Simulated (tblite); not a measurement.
Geometry relaxation, with input and output: C₅H₈F (part 1 of 2)

System: C₅H₈F, multiplicity 2, SMILES FCC1C[CH]C1.
Method: GFN2-xTB geometry optimisation, gas phase (tblite 0.8.0).

It belongs to a series of runs on one base structure; here: H added to sp2 C.

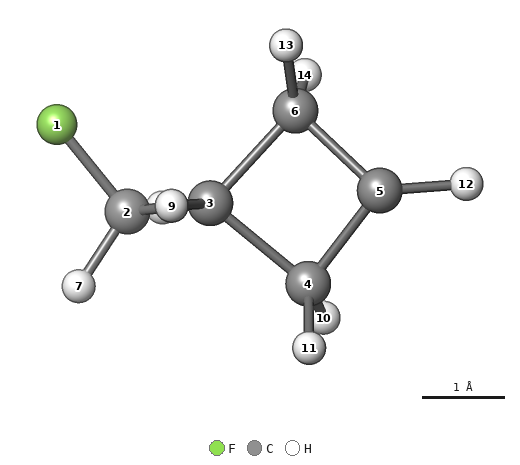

Figure 1. The structure as given in the input (ball-and-stick view, seen at a tilt; atoms are numbered from 1 in the order of the input).

## Results in brief

```csv
quantity,value
outcome,converged
total energy,−528.4304 eV
hardware,"1 CPU thread, shared host"
peak memory,0.18 GiB
```

## Input file
```
{"job": {"kind": "relax", "xc": "GFN2-xTB", "basis": "xTB"}, "charge": 0, "multiplicity": 2}
F      2.451000    -0.695000     0.477300
C      1.641700     0.206400    -0.178300
C      0.294100     0.171300     0.489300
C     -0.829900     0.955400    -0.247400
C     -1.696200    -0.215200    -0.019700
C     -0.562000    -1.091700     0.255400
H      2.111200     1.191600    -0.086000
H      1.616500    -0.076100    -1.220700
H      0.361200     0.441000     1.551300
H     -0.661100     1.160600    -1.294200
H     -1.167000     1.854800     0.266400
H     -2.598500    -0.470100    -0.565000
H     -0.692200    -1.721400     1.150600
H     -0.269500    -1.711900    -0.601100
```

The first line tells a small driver script what to run in tblite; the rest is the geometry in Å.

Command:
```bash
OMP_NUM_THREADS=1 python <driver script> task.json out
```

## The program's output
```
step      E/eV     max force
  0    -528.22303    1.584
  1    -528.29361    0.569
  2    -528.31993    0.431
  3    -528.35911    0.263
  4    -528.36448    0.215
  5    -528.37006    0.200
  6    -528.37402    0.177
  7    -528.37752    0.139
  8    -528.37992    0.170
  9    -528.38317    0.189
 10    -528.38828    0.251
 11    -528.39565    0.301
 12    -528.40313    0.240
 13    -528.40856    0.195
 14    -528.41237    0.162
 15    -528.41599    0.197
 16    -528.41962    0.187
 17    -528.42187    0.123
 18    -528.42210    0.223
 19    -528.42361    0.058
 20    -528.42394    0.043
 21    -528.42443    0.033
 22    -528.42467    0.048
 23    -528.42494    0.045
 24    -528.42508    0.026
 25    -528.42517    0.023
 26    -528.42524    0.024
 27    -528.42534    0.032
 28    -528.42552    0.043
 29    -528.42579    0.042
 30    -528.42610    0.036
 31    -528.42636    0.042
 32    -528.42658    0.043
 33    -528.42684    0.043
 34    -528.42717    0.043
 35    -528.42748    0.042
 36    -528.42766    0.037
 37    -528.42780    0.032
 38    -528.42794    0.028
 39    -528.42814    0.030
 40    -528.42836    0.039
 41    -528.42855    0.041
 42    -528.42874    0.038
 43    -528.42900    0.036
 44    -528.42934    0.038
 45    -528.42963    0.035
 46    -528.42980    0.034
 47    -528.42989    0.031
 48    -528.42997    0.024
 49    -528.43005    0.022
 50    -528.43011    0.019
 51    -528.43014    0.013
 52    -528.43016    0.027
 53    -528.43018    0.014
 54    -528.43020    0.011
 55    -528.43021    0.014
 56    -528.43023    0.013
 57    -528.43024    0.010
 58    -528.43026    0.013
 59    -528.43028    0.014
 60    -528.43031    0.014
 61    -528.43033    0.011
 62    -528.43035    0.012
 63    -528.43036    0.011
 64    -528.43038    0.009
```

## Trajectory as extended XYZ (Å, eV, eV/Å), 16 of the 65 frames kept, from step=0 to step=64
```
14
Properties=species:S:1:pos:R:3:forces:R:3 step=0 energy=-528.22303
F     2.4510   -0.6950    0.4773    0.3220  -0.0080  -0.1450
C     1.6417    0.2064   -0.1783    0.2700   0.0920   0.7020
C     0.2941    0.1713    0.4893   -0.4590   0.2470  -0.8530
C    -0.8299    0.9554   -0.2474   -0.1060   0.4660   1.2120
C    -1.6962   -0.2152   -0.0197   -1.1010  -0.1800  -1.1250
C    -0.5620   -1.0917    0.2554    0.2350  -0.7480   1.2310
H     2.1112    1.1916   -0.0860    0.0710   0.0260   0.0550
H     1.6165   -0.0761   -1.2207   -0.1020  -0.2360  -0.3860
H     0.3612    0.4410    1.5513    0.0610  -0.1050  -0.3440
H    -0.6611    1.1606   -1.2942    0.2730   0.1930  -0.3070
H    -1.1670    1.8548    0.2664    0.0950   0.3350  -0.1770
H    -2.5985   -0.4701   -0.5650    0.0520   0.0860   0.2720
H    -0.6922   -1.7214    1.1506    0.2270  -0.1660  -0.3440
H    -0.2695   -1.7119   -0.6011    0.1630  -0.0010   0.2080
14
Properties=species:S:1:pos:R:3:forces:R:3 step=4 energy=-528.36448
F     2.4800   -0.6936    0.4679   -0.0080   0.0910  -0.0650
C     1.6517    0.2046   -0.1687   -0.0630  -0.0030  -0.0760
C     0.2745    0.1753    0.4636    0.0540  -0.0590   0.0660
C    -0.8525    0.9727   -0.2206    0.0180  -0.0110  -0.0820
C    -1.7136   -0.2310   -0.0769   -0.1090   0.0350  -0.0340
C    -0.5708   -1.1044    0.2879   -0.0590  -0.0040  -0.0860
H     2.1195    1.1944   -0.0770   -0.0350  -0.0940   0.0120
H     1.6119   -0.0895   -1.2239    0.0450  -0.0300   0.0120
H     0.3657    0.4323    1.5155    0.0230   0.0570   0.1420
H    -0.6403    1.1799   -1.2776    0.0670   0.1920   0.0590
H    -1.1644    1.9024    0.2627   -0.0070  -0.0730  -0.0510
H    -2.6367   -0.4727   -0.5647   -0.0860  -0.0020   0.0500
H    -0.6737   -1.7588    1.1558    0.0140   0.0350  -0.0330
H    -0.2519   -1.7123   -0.5661    0.1440  -0.1340   0.0870
14
Properties=species:S:1:pos:R:3:forces:R:3 step=9 energy=-528.38317
F     2.4888   -0.6820    0.4553   -0.0200  -0.0450   0.0270
C     1.6402    0.1995   -0.1748    0.0520   0.0110  -0.0480
C     0.2675    0.1709    0.4721    0.1040  -0.0340  -0.0780
C    -0.8512    0.9706   -0.2255   -0.0250   0.0340  -0.0900
C    -1.7176   -0.2338   -0.1038    0.1370  -0.0370  -0.1250
C    -0.5781   -1.1075    0.2804    0.0460   0.0070  -0.0070
H     2.1089    1.1857   -0.0777   -0.0580   0.0380  -0.0500
H     1.6152   -0.1004   -1.2308   -0.0730   0.0230   0.0780
H     0.3704    0.4376    1.5267   -0.0300  -0.0370  -0.0590
H    -0.6135    1.2311   -1.2675    0.0340  -0.0310   0.0630
H    -1.1719    1.8929    0.2589   -0.0790   0.0090   0.1120
H    -2.6657   -0.4693   -0.5486    0.0270   0.0350   0.0580
H    -0.6791   -1.7529    1.1518   -0.1190  -0.0050   0.0990
H    -0.2145   -1.7428   -0.5388    0.0030   0.0340   0.0190
14
Properties=species:S:1:pos:R:3:forces:R:3 step=13 energy=-528.40856
F     2.4947   -0.6814    0.4445   -0.0290   0.1090  -0.0270
C     1.6347    0.1906   -0.1851   -0.0120   0.0650  -0.0370
C     0.2698    0.1644    0.4678    0.0240  -0.0470   0.0140
C    -0.8378    0.9751   -0.2428    0.0280  -0.0210   0.0470
C    -1.6678   -0.2568   -0.2122   -0.0390   0.0440  -0.1860
C    -0.5632   -1.1202    0.2729   -0.1330   0.0300  -0.0260
H     2.0644    1.1951   -0.1075    0.1490  -0.0310  -0.0130
H     1.5900   -0.1154   -1.2363   -0.0070  -0.0210   0.0230
H     0.3672    0.4300    1.5202    0.0240   0.0040   0.0300
H    -0.5454    1.3227   -1.2460   -0.0710  -0.0790   0.1090
H    -1.2222    1.8476    0.2981    0.0140  -0.0780  -0.0160
H    -2.6901   -0.4421   -0.4800    0.1040  -0.0220   0.0390
H    -0.7532   -1.7165    1.1705   -0.0020   0.0190  -0.0410
H    -0.1416   -1.7938   -0.4864   -0.0490   0.0270   0.0840
14
Properties=species:S:1:pos:R:3:forces:R:3 step=17 energy=-528.42187
F     2.4982   -0.6614    0.4334    0.0670   0.0000   0.0200
C     1.6271    0.1947   -0.1973   -0.0010  -0.0190   0.0360
C     0.2696    0.1562    0.4700   -0.0630   0.0810   0.0280
C    -0.8259    0.9729   -0.2460   -0.0630   0.0100   0.0050
C    -1.6332   -0.2712   -0.3269   -0.0670  -0.0840   0.0460
C    -0.5706   -1.1234    0.2628    0.0950  -0.0150   0.0270
H     2.0627    1.1981   -0.1342    0.0470  -0.0120  -0.0310
H     1.5693   -0.1306   -1.2402    0.0080   0.0050  -0.0440
H     0.3712    0.4234    1.5216    0.0350  -0.0180   0.0350
H    -0.5068    1.3775   -1.2119   -0.0070   0.0220  -0.0180
H    -1.2578    1.7995    0.3267   -0.0100  -0.0120  -0.0020
H    -2.6909   -0.4251   -0.4227    0.0780   0.0200  -0.0130
H    -0.8135   -1.6831    1.1738   -0.0620   0.0570  -0.0900
H    -0.1001   -1.8281   -0.4312   -0.0560  -0.0350   0.0000
14
Properties=species:S:1:pos:R:3:forces:R:3 step=21 energy=-528.42443
F     2.5028   -0.6587    0.4345    0.0110   0.0080   0.0000
C     1.6280    0.1947   -0.1969    0.0080   0.0030   0.0020
C     0.2693    0.1605    0.4719    0.0040  -0.0140   0.0040
C    -0.8296    0.9727   -0.2464    0.0200  -0.0010   0.0250
C    -1.6301   -0.2762   -0.3312   -0.0080   0.0290   0.0070
C    -0.5652   -1.1227    0.2622   -0.0230  -0.0020  -0.0210
H     2.0680    1.1963   -0.1404    0.0290   0.0060  -0.0140
H     1.5681   -0.1305   -1.2411    0.0080  -0.0100   0.0030
H     0.3747    0.4215    1.5258    0.0120   0.0000  -0.0090
H    -0.5068    1.3820   -1.2102   -0.0270   0.0100   0.0110
H    -1.2640    1.7947    0.3299   -0.0270   0.0020  -0.0100
H    -2.6874   -0.4241   -0.4202    0.0150  -0.0210  -0.0160
H    -0.8263   -1.6757    1.1686   -0.0180   0.0000   0.0050
H    -0.1022   -1.8350   -0.4285   -0.0040  -0.0110   0.0130
14
Properties=species:S:1:pos:R:3:forces:R:3 step=26 energy=-528.42524
F     2.5078   -0.6555    0.4350   -0.0040   0.0020   0.0020
C     1.6309    0.1954   -0.1974   -0.0010  -0.0040  -0.0100
C     0.2710    0.1599    0.4722    0.0040   0.0080  -0.0070
C    -0.8297    0.9743   -0.2424   -0.0160   0.0000  -0.0100
C    -1.6292   -0.2742   -0.3331   -0.0020  -0.0120  -0.0010
C    -0.5668   -1.1227    0.2606    0.0070   0.0070   0.0090
H     2.0758    1.1962   -0.1464   -0.0180  -0.0060  -0.0030
H     1.5696   -0.1333   -1.2404    0.0100  -0.0110  -0.0010
H     0.3793    0.4197    1.5259    0.0040  -0.0050   0.0020
H    -0.5118    1.3871   -1.2062   -0.0010   0.0100   0.0100
H    -1.2723    1.7939    0.3313    0.0090  -0.0040   0.0180
H    -2.6854   -0.4284   -0.4242    0.0100   0.0020  -0.0220
H    -0.8361   -1.6722    1.1673    0.0050   0.0070   0.0060
H    -0.1039   -1.8408   -0.4244   -0.0070   0.0070   0.0060
14
Properties=species:S:1:pos:R:3:forces:R:3 step=30 energy=-528.42610
F     2.5094   -0.6516    0.4372    0.0030   0.0220   0.0130
C     1.6314    0.1924   -0.2036   -0.0100  -0.0070  -0.0010
C     0.2725    0.1596    0.4692    0.0090   0.0070   0.0070
C    -0.8307    0.9772   -0.2388   -0.0130  -0.0170  -0.0080
C    -1.6256   -0.2739   -0.3386    0.0030  -0.0070  -0.0220
C    -0.5678   -1.1212    0.2638    0.0030   0.0120  -0.0250
H     2.0688    1.1971   -0.1574    0.0050  -0.0310  -0.0170
H     1.5782   -0.1480   -1.2438   -0.0250   0.0200   0.0150
H     0.3868    0.4149    1.5231    0.0140   0.0230   0.0080
H    -0.5165    1.4078   -1.1965   -0.0050  -0.0180   0.0210
H    -1.2795    1.7853    0.3467    0.0190   0.0030   0.0200
H    -2.6791   -0.4340   -0.4443   -0.0060   0.0110  -0.0250
H    -0.8448   -1.6605    1.1742    0.0170  -0.0070   0.0070
H    -0.1037   -1.8454   -0.4135   -0.0140  -0.0110   0.0070
14
Properties=species:S:1:pos:R:3:forces:R:3 step=34 energy=-528.42717
F     2.5133   -0.6408    0.4440   -0.0030  -0.0130   0.0030
C     1.6307    0.1885   -0.2094    0.0070   0.0100   0.0140
C     0.2743    0.1606    0.4681   -0.0120  -0.0160   0.0080
C    -0.8348    0.9783   -0.2312    0.0260   0.0170   0.0240
C    -1.6229   -0.2745   -0.3479   -0.0050   0.0080   0.0180
C    -0.5695   -1.1181    0.2654   -0.0030  -0.0320   0.0230
H     2.0676    1.1922   -0.1754    0.0020   0.0360  -0.0160
H     1.5813   -0.1616   -1.2454   -0.0410  -0.0130  -0.0050
H     0.4005    0.4154    1.5215   -0.0090   0.0140  -0.0080
H    -0.5266    1.4244   -1.1818    0.0180   0.0080  -0.0250
H    -1.2822    1.7768    0.3694   -0.0020  -0.0100   0.0050
H    -2.6728   -0.4399   -0.4795    0.0000   0.0080  -0.0220
H    -0.8492   -1.6482    1.1813    0.0000   0.0020  -0.0020
H    -0.1104   -1.8535   -0.4014    0.0220  -0.0200  -0.0190
```

Run time: the GFN2-xTB geometry optimisation behind this (14 atoms in its input) took 0.21 s of wall time on one thread of Arm Neoverse V2. The machine was shared with other jobs.
